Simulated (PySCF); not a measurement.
## Electronic structure of C$_{4}$H$_{7}$O$_{2}$P in real space

Input file:

```
{"job": {"kind": "nmr", "xc": "PBE0", "basis": "pcSseg-1"}, "charge": 0, "multiplicity": 1}
C      1.959418     1.972505     0.352794
C      1.442830     0.907290     0.547625
P      0.697592    -0.659276     0.949009
O      1.201174    -1.281693     2.177376
O      1.006964    -1.569334    -0.345304
C     -1.099974    -0.345871     0.843130
C     -1.496173     0.219236    -0.509550
H      2.407897     2.904462     0.161208
H      1.605127    -2.267159    -0.071028
H     -1.357515     0.339478     1.653154
H     -1.593393    -1.300629     1.041708
H     -2.572293     0.372534    -0.559715
H     -1.202490    -0.464184    -1.302356
H     -0.999841     1.172167    -0.680191
```

Command:

```sh
OMP_NUM_THREADS=1 python probes_run.py task.json out
```

Geometry: GFN2-xTB.

All numbers below come from PySCF, PBE0/pcSseg-1, SCF density, gas phase, non-relativistic.

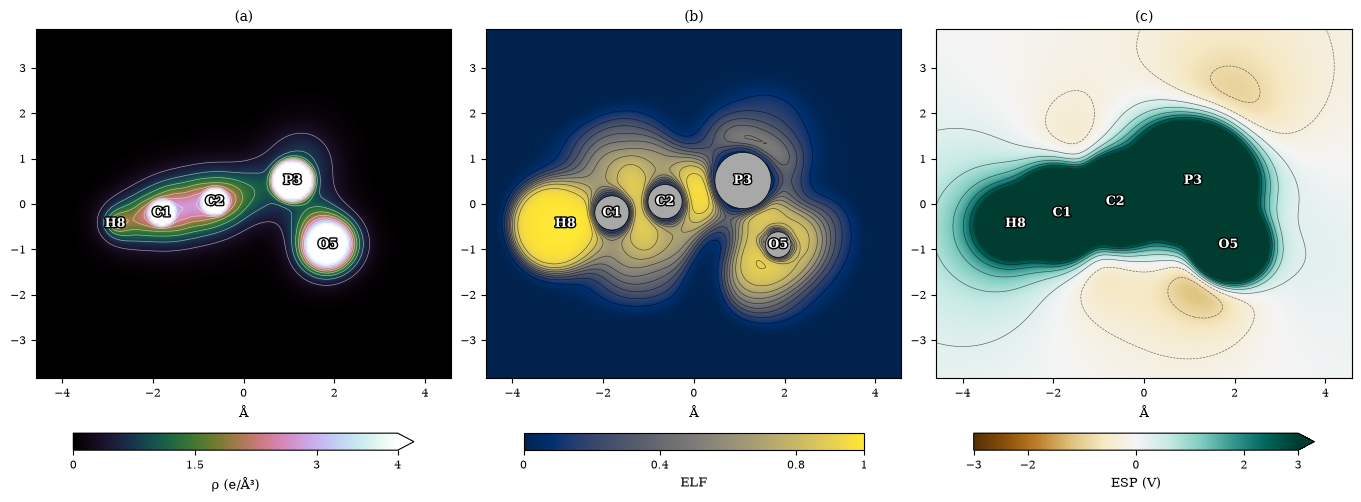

Figure 1. (a) total electron density; (b) electron localisation function; (c) molecular electrostatic potential on the plane of atoms C2, P3 and O5. Grey discs cover the atomic cores in the ELF map.

Interpret the plot.

- Atoms in the plane: C, P, O and H.
- C–C (1.20 Å): the density is about 2.8 e/Å³ at the midpoint; the ELF peaks at about 0.85 between the atoms; a multiple bond.
- C–P (1.78 Å): ρ at the midpoint is about 1.2 e/Å³; the ELF peaks at about 0.95 between the atoms (localised, covalent bonding).
- P–O (1.61 Å): ρ is about 1.4 e/Å³ halfway; the ELF peaks at about 0.85 between the atoms, as expected for a polar covalent bond.
- C–H (1.05 Å): the density is about 2.2 e/Å³ at the midpoint; the ELF climbs to about 1 towards the hydrogen, as it does in any bond to H; a covalent bond by its length.
- The ELF also peaks beside O5, away from the bonds: lone-pair regions.
- In this plane, outside the dense part of the molecule, the potential is most negative (−1.2 V) near O5.

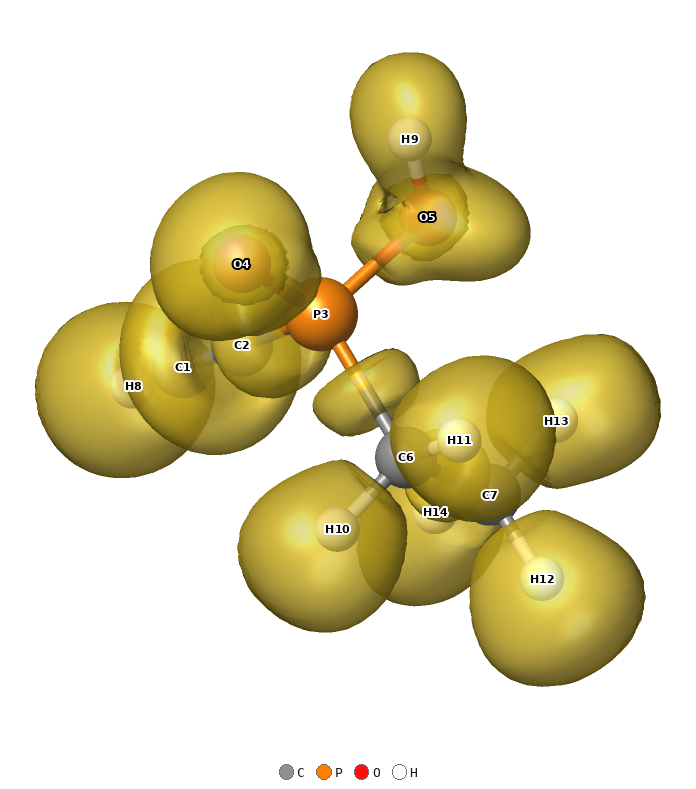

Figure 2. Isosurface of the electron localisation function at 0.75 (yellow), seen at an oblique angle. Only the valence region is drawn (cores and ρ < 0.01 e/Å³ removed).

Identify the bonds, lone pairs and shells in this picture.

The ELF exceeds this value in two regions between bonded C–C atoms (shared pairs), two regions between bonded C–P atoms (shared pairs), six regions around hydrogen nuclei, one region on O in which the atom's valence shell and bonds are merged and one joined region spread over several atoms (H, O), in which their bonds and any lone pairs are merged.


 P–O (1.47 Å): the ELF peaks at about 0.80 between the atoms: a polar covalent bond.

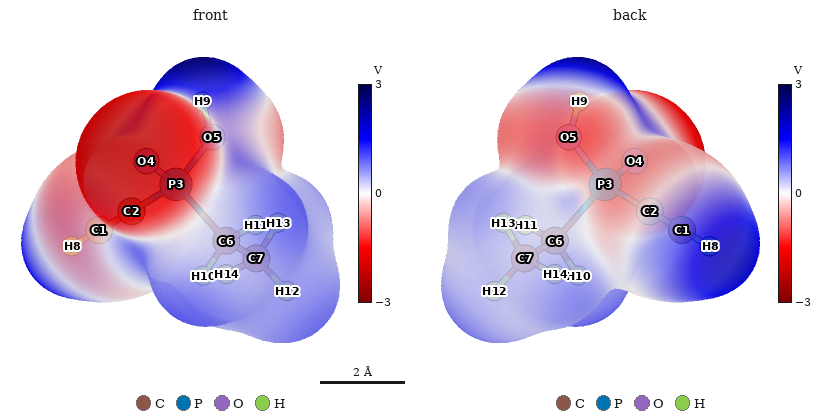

Figure 3. The molecular electrostatic potential painted on the density surface at 0.002 e/bohr³, seen from the front and from behind; red is negative and blue positive.

Which sites attract a positive test charge, and which a negative one?

A positive charge is drawn to the negative regions and a negative charge to the positive ones. The most negative region (about −2.1 V, or −48 kcal/mol for a unit charge) lies over O4, the most positive (about +2.5 V, or +58 kcal/mol for a unit charge) over H9. O4 is a likely acceptor of a hydrogen bond.

What dipole moment does the calculation give?

Its dipole moment is 2.91 D.

Run time: the PBE0/pcSseg-1 NMR shielding run behind this (14 atoms in its input) needed 76 s of wall time on one thread (processor not recorded).
